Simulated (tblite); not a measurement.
**C3H4OSi (SMILES C#C[SiH2]C=O): GFN1-xTB**

Aim: the electronic atomisation energy of C3H4OSi at GFN1-xTB, from 5 runs. 

The results are computed with tblite 0.8.0.

20 further runs of the same task are left out: 20 set aside as unsound or not needed.

## (1) The structure to begin with

The species is C3H4OSi (9 atoms), meant as a singlet with charge 0. As SMILES, `C#C[SiH2]C=O`. The coordinates come from a GFN2-xTB relaxation. This is one conformer, not always the lowest.

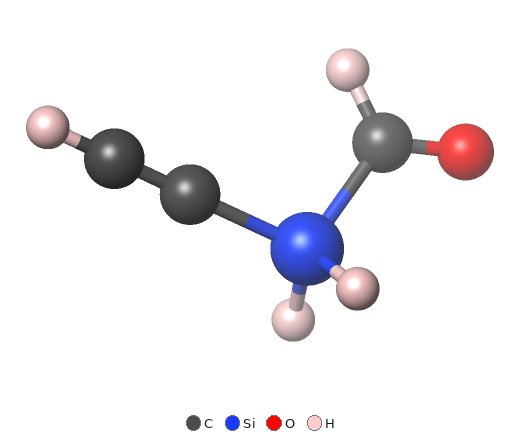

Viewed from a chosen angle; carbon dark grey, silicon blue, oxygen red, hydrogen pink.

## (2) Energy and forces at GFN1-xTB

File input.xyz:

```xyz
9

C      2.047660     0.089560     1.338090
C      1.186920    -0.184540     0.543620
Si    -0.132100    -0.585110    -0.686540
C     -1.571140     0.635690    -0.300220
O     -2.570990     0.691240    -0.970110
H      2.797700     0.324490     2.038280
H      0.339520    -0.333380    -2.047610
H     -0.625550    -1.948510    -0.494230
H     -1.472020     1.310570     0.578720
```

File job.py:

```python
import json
import numpy as np
from ase.io import read
from tblite.ase import TBLite
from ase.units import kcal, mol as mol_
from ase.units import Debye

molecule = read("input.xyz")
start = molecule.get_positions()

molecule.calc = TBLite(
    method="GFN1-xTB",
    charge=0,
    multiplicity=1,
    accuracy=0.1,
    spin_polarization=1.0,
    verbosity=0,
)
print(f"E: {molecule.get_potential_energy() / (kcal / mol_):.6f} kcal/mol")
print(f"Dipole: {np.linalg.norm(molecule.get_dipole_moment()) / Debye:.4f} D")
print("Charges:", np.round(molecule.get_charges(), 4))
print("Forces (eV/angstrom):")
for a, F in zip(molecule, molecule.get_forces()):
    print(f"{a.symbol:<2} {F[0]:11.6f} {F[1]:11.6f} {F[2]:11.6f}")
json.dump(dict(energy=molecule.get_potential_energy(), forces=molecule.get_forces().tolist(), dipole=molecule.get_dipole_moment().tolist(), charges=molecule.get_charges().tolist(),
               symbols=molecule.get_chemical_symbols(), start=start.tolist(), final=molecule.positions.tolist()), open("results.json", "w"))
```

Run with:

```console
$ python job.py
```

Standard output:

```text
E: -9371.818440 kcal/mol
Dipole: 3.8909 D
Charges: [ 0.     -0.1161  0.2646  0.3159 -0.4446  0.0647 -0.0455 -0.0466  0.0074]
Forces (eV/angstrom):
C     0.575470    0.173397    0.544275
C    -0.861815   -0.442613   -0.980790
Si    0.011123   -0.016969   -0.038682
C     0.942915   -0.138376    0.530497
O    -0.857345   -0.018952   -0.663753
H     0.235060    0.095019    0.229867
H    -0.037987   -0.160796    0.207197
H     0.178576    0.175334   -0.101746
H    -0.185998    0.333956    0.273135
```

Wall time 1.4 s (1 thread of Intel Xeon at 2.70GHz, shared host); peak memory 0.091 GiB.

## (3) The C atom: a single-point energy at GFN1-xTB

File run.py:

```python
import json
import numpy as np
from tblite.interface import Calculator

symbols = ["C"]
numbers = np.array([6])
positions = np.array([  # bohr
    [0.000000, 0.000000, 0.000000],
])

calculator = Calculator("GFN1-xTB", numbers, positions, charge=0, uhf=2)
calculator.set("accuracy", 0.1)
calculator.add("spin-polarization", 1.0)
wfn = calculator.singlepoint()

print(f"Total energy: {wfn.get('energy') * 627.5095:.8f} kcal/mol")
eps = np.atleast_2d(wfn.get("orbital-energies")) * 27.211386
occ = np.atleast_2d(wfn.get("orbital-occupations"))
filled = occ.sum(axis=0) if eps.shape[0] == 1 else occ[0]
homo = np.nonzero(filled > 0.5)[0].max()
print("  MO   occupation   energy/eV")
for i in range(max(0, homo - 4), min(eps.shape[1], homo + 5)):
    print(f"{i + 1:4d} {filled[i]:10.4f} {eps[0, i]:12.4f}")
mu = wfn.get("dipole") * 2.541746
print(f"dipole: {np.linalg.norm(mu):.4f} D, components " + " ".join(f"{c:.4f}" for c in mu))
q = wfn.get("charges")
print("Charges:", " ".join(f"{s}{i + 1}={c:+.4f}" for i, (s, c) in enumerate(zip(symbols, q))))
out = {k: np.asarray(wfn.get(k)).tolist() for k in ("energy", "gradient", "charges", "dipole", "orbital-energies", "orbital-occupations")}
out.update(symbols=symbols, positions=(positions * 0.529177210903).tolist())
json.dump(out, open("results.json", "w"))
```

Run with:

```console
$ python run.py
```

Standard output:

```text
------------------------------------------------------------
  cycle        total energy    energy error   density error
------------------------------------------------------------
      1     -1.784671808014  -1.7846718E+00   1.0000000E+00
      2     -1.784671808014   0.0000000E+00   6.0000000E-01
      3     -1.784671808014   0.0000000E+00   3.5996400E-05
      4     -1.784671808014   0.0000000E+00   1.1191048E-13
------------------------------------------------------------

 total:                                   0.001 sec
Total energy: -1119.89851391 kcal/mol
  MO   occupation   energy/eV
   1     1.0000     -14.9491
   2     0.6667     -11.2868
   3     0.6667     -11.2868
   4     0.6667     -11.2868
dipole: 0.0000 D, components 0.0000 0.0000 0.0000
Charges: C1=+0.0000
```

Wall time 0.24 s (1 thread of Intel Xeon at 2.70GHz, shared host).

## (4) The H atom: the energy at GFN1-xTB

File input.xyz:

```xyz
1

H      0.000000     0.000000     0.000000
```

File run.py:

```python
"""GFN1-xTB single point with ASE"""
import json
import numpy as np
from ase.io import read
from tblite.ase import TBLite
from ase.units import kJ, mol as mol_
from ase.units import Debye

system = read("input.xyz")
start = system.get_positions()

system.calc = TBLite(
    method="GFN1-xTB",
    multiplicity=2,
    accuracy=0.1,
    spin_polarization=1.0,
    verbosity=0,
)
print(f"E: {system.get_potential_energy() / (kJ / mol_):.6f} kJ/mol")
print(f"Dipole: {np.linalg.norm(system.get_dipole_moment()) / Debye:.4f} D")
for a, q in zip(system, system.get_charges()):
    print(f"{a.symbol}{a.index + 1} {q:+.4f}")
json.dump(dict(energy=system.get_potential_energy(), forces=system.get_forces().tolist(), dipole=system.get_dipole_moment().tolist(), charges=system.get_charges().tolist(),
               symbols=system.get_chemical_symbols(), start=start.tolist(), final=system.positions.tolist()), open("results.json", "w"))
```

Run with:

```console
$ python run.py
```

Standard output:

```text
E: -1147.978646 kJ/mol
Dipole: 0.0000 D
H1 +0.0000
```

Wall time 1.3 s (1 thread of Intel Xeon at 2.70GHz, shared host); peak memory 0.09 GiB.

## (5) The O atom: the energy at GFN1-xTB

File geom.xyz:

```xyz
1

O      0.000000     0.000000     0.000000
```

File run.py:

```python
import json
import numpy as np
from tblite.interface import Calculator
from tblite.interface import symbols_to_numbers

symbols = list(map(str, np.loadtxt("geom.xyz", skiprows=2, usecols=0, dtype=str, ndmin=1)))
numbers = np.array(symbols_to_numbers(symbols))
positions = np.loadtxt("geom.xyz", skiprows=2, usecols=(1, 2, 3), ndmin=2) / 0.52917721

calc = Calculator("GFN1-xTB", numbers, positions, charge=0, uhf=2)
calc.set("accuracy", 0.1)
calc.add("spin-polarization", 1.0)
res = calc.singlepoint()

print(f"Energy: {res.get('energy') * 2625.4996:.8f} kJ/mol")
eps = np.atleast_2d(res.get("orbital-energies")) * 27.211386
occ = np.atleast_2d(res.get("orbital-occupations"))
filled = occ.sum(axis=0) if eps.shape[0] == 1 else occ[0]
homo = np.nonzero(filled > 0.5)[0].max()
print("  MO   occupation   energy/eV")
for i in range(max(0, homo - 4), min(eps.shape[1], homo + 5)):
    print(f"{i + 1:4d} {filled[i]:10.4f} {eps[0, i]:12.4f}")
mu = res.get("dipole") * 2.541746
print(f"|mu|: {np.linalg.norm(mu):.4f} D, components " + " ".join(f"{c:.4f}" for c in mu))
q = res.get("charges")
print("Charges:", " ".join(f"{s}{i + 1}={c:+.4f}" for i, (s, c) in enumerate(zip(symbols, q))))
out = {k: np.asarray(res.get(k)).tolist() for k in ("energy", "gradient", "charges", "dipole", "orbital-energies", "orbital-occupations")}
out.update(symbols=symbols, positions=(positions * 0.529177210903).tolist())
json.dump(out, open("results.json", "w"))
```

Run the same way, it converges to -4.40654 Eh (log not shown).

## (6) The Si atom: a single-point energy at GFN1-xTB

File script.py:

```python
import json
import numpy as np
from ase import Atoms
from ase.units import Bohr
from tblite.ase import TBLite
from ase.units import kcal, mol as mol_
from ase.units import Debye

mol = Atoms(["Si"], positions=Bohr * np.array([
    [0.000000, 0.000000, 0.000000],
]))
start = mol.get_positions()

mol.calc = TBLite(
    method="GFN1-xTB",
    charge=0,
    multiplicity=3,
    accuracy=0.1,
    spin_polarization=1.0,
    verbosity=0,
)
print(f"Potential energy: {mol.get_potential_energy() / (kcal / mol_):.6f} kcal/mol")
print(f"Dipole: {np.linalg.norm(mol.get_dipole_moment()) / Debye:.4f} D")
print("Charges:", np.round(mol.get_charges(), 4))
json.dump(dict(energy=mol.get_potential_energy(), forces=mol.get_forces().tolist(), dipole=mol.get_dipole_moment().tolist(), charges=mol.get_charges().tolist(),
               symbols=mol.get_chemical_symbols(), start=start.tolist(), final=mol.positions.tolist()), open("results.json", "w"))
```

Run the same way, it converges to -1.65220 Eh (log not shown).

## (7) What came out

At GFN1-xTB:

| quantity | value |
| --- | --- |
| molecule: total energy | -14.93494 Eh |
| molecule: dipole moment | 3.89 D |
| molecule: largest force on an atom | 1.379 eV/Å |
| C atom: total energy | -1.78467 Eh |
| C atom: dipole moment | 0.00 D |
| C atom: HOMO energy (as the program lists it) | -11.29 eV |
| C atom: largest force on an atom | 0.000 eV/Å |
| H atom: total energy | -0.43724 Eh |
| H atom: dipole moment | 0.00 D |
| H atom: largest force on an atom | 0.000 eV/Å |
| O atom: total energy | -4.40654 Eh |
| O atom: dipole moment | 0.00 D |
| O atom: HOMO energy (as the program lists it) | -19.40 eV |
| O atom: largest force on an atom | 0.000 eV/Å |
| Si atom: total energy | -1.65220 Eh |
| Si atom: dipole moment | 0.00 D |
| Si atom: largest force on an atom | 0.000 eV/Å |
| electronic atomisation energy | 48.252 eV |

What this shows: Taking the molecule apart into free atoms costs 48.25 eV (4656 kJ/mol), before zero-point energy and without spin-orbit coupling. The largest force (molecule) is 1.38 eV/Å: the shape isn't a stationary point for this species at this level. Tight-binding and semi-empirical models aren't fitted to free atoms, so this value can be far from the true one.
